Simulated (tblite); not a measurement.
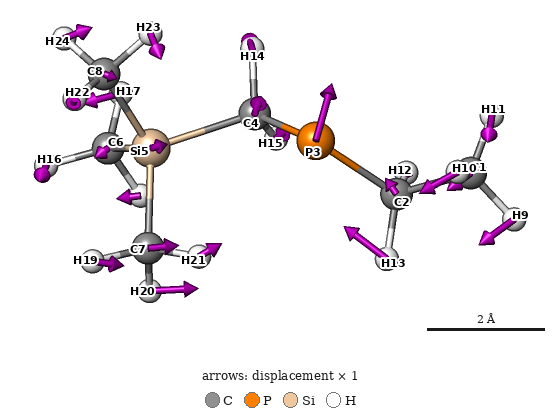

This is a relaxation of C6H16PSi (charge −1). The starting structure is drawn; purple arrows show the displacements, at their true length. The two geometries are superimposed by the best rigid fit.

A ball-and-stick model, seen at a tilt.

Theory: tblite 0.8.0, GFN2-xTB geometry optimisation, gas phase. 

Q: What did the optimiser do to the structure, and how much energy did it gain?

A: The P atom moves most after the best rigid fit: 1.14 Å. Largest moves by element: P 1.14 Å, H 0.94 Å, C 0.59 Å, Si 0.34 Å. Near-neighbour distances that change, for instance: C–P 1.803 → 1.880 Å, C–P 1.822 → 1.888 Å, C–Si 1.856 → 1.915 Å, C–Si 1.876 → 1.931 Å. Bond angles that change, for instance: C–P–C 105.2° → 95.2°, C–Si–C 104.3° → 112.2°, H–C–H 114.8° → 107.6°. Among other motions, groups turn about C–P by about 40°, C–Si by about 40°, C–P by about 35°. Over 133 geometry steps the energy falls by 83.8 kJ/mol. The run took 5 s on 1 thread of Intel(R) Xeon(R) Processor @ 2.50GHz (shared host).
